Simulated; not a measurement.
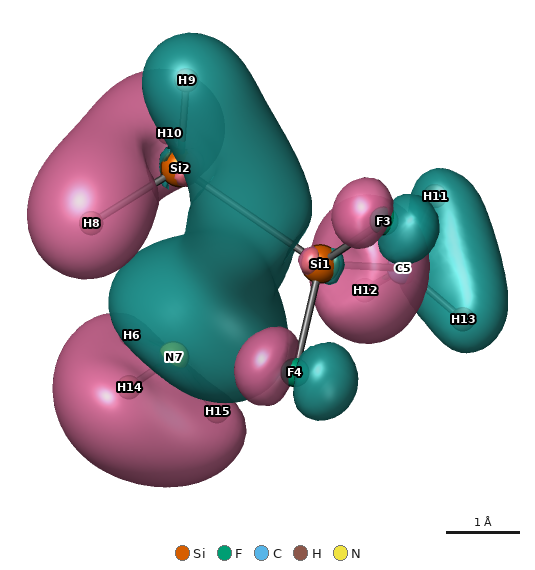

The picture shows: CH₆F₂Si₂···NH₃. The HOMO−1 at ±0.06 Å⁻³ᐟ² (teal and pink are the two phases), seen at an oblique angle.

The reactant side of a reaction path; geometry: PBE0-D4/def2-TZVP.

Level of theory: RKS PBE0-D4/def2-TZVPP.

Input

```
crystal:
  periodic: [false, false, false]
  atoms:
    - {symbol: Si, position_ang: [-0.972790, -0.101350, -0.713652]}
    - {symbol: Si, position_ang: [0.469613, -1.863307, -0.176459]}
    - {symbol: F, position_ang: [-1.953713, -0.620140, -1.875045]}
    - {symbol: F, position_ang: [-1.973730, 0.231692, 0.493755]}
    - {symbol: C, position_ang: [-0.207157, 1.459476, -1.350390]}
    - {symbol: H, position_ang: [1.538238, 0.433193, 2.111534]}
    - {symbol: N, position_ang: [0.572450, 0.495289, 1.812893]}
    - {symbol: H, position_ang: [0.192545, -2.394399, 1.185194]}
    - {symbol: H, position_ang: [0.316435, -2.989704, -1.141231]}
    - {symbol: H, position_ang: [1.882390, -1.402606, -0.241752]}
    - {symbol: H, position_ang: [0.264525, 1.268097, -2.317666]}
    - {symbol: H, position_ang: [0.550384, 1.845080, -0.668597]}
    - {symbol: H, position_ang: [-0.977802, 2.221297, -1.496300]}
    - {symbol: H, position_ang: [0.015550, -0.043796, 2.465072]}
    - {symbol: H, position_ang: [0.283062, 1.461078, 1.912545]}
basis:
  gaussian: {orbitals: def2-TZVPP}
hamiltonian: {xc: pbe0, dispersion: d4}
output: {orbitals: {seedname: orbitals}}
```

Command:

```sh
dft run in.yaml --threads 5 --pin off --events-out ev --progress --plain --max-ram 66560MiB --backend cuda --devices 0, --max-vram 37GiB
```

> Describe this orbital and give its energy.

Its weight (Hirshfeld) is mainly on N7 (about 50 %), Si2 (about 10 %), C5 (about 5 %) and Si1 (about 5 %). Its energy is −8.49 eV.

The PBE0-D4/def2-TZVPP run behind this (15 atoms in its input) took 11 s of wall time on one NVIDIA H100 GPU, with 5 threads of AMD EPYC 7R13. The host and GPU were shared, and the program was a development build.
